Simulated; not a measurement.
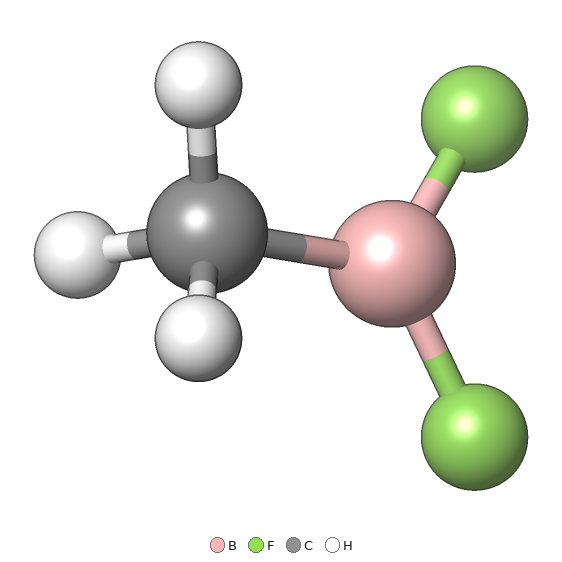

A ball-and-stick model of a molecule. Every bond is drawn as one stick, whatever its order.

The computed structure is the end point of a PBE0-D4/def2-TZVP optimisation.

> Give the formula.

CH3BF2, 7 atoms: 1 carbon, 3 hydrogen, 1 boron and 2 fluorine.

> How many sets of symmetry-equivalent atoms are there?

5: 1 B, 2 F, 1 C, 2 H, 1 H.

> Which point group does it belong to?

Cs.

> Count the bonded pairs by element.

3 C–H, 2 B–F, 1 C–B. Sticks follow a distance rule.

The PBE0-D4/def2-TZVP relaxation behind this (7 atoms in its input) needed 9 s of wall time on 4 threads of Arm Neoverse V1. The host was shared, so the time is rough. The program was a development build.
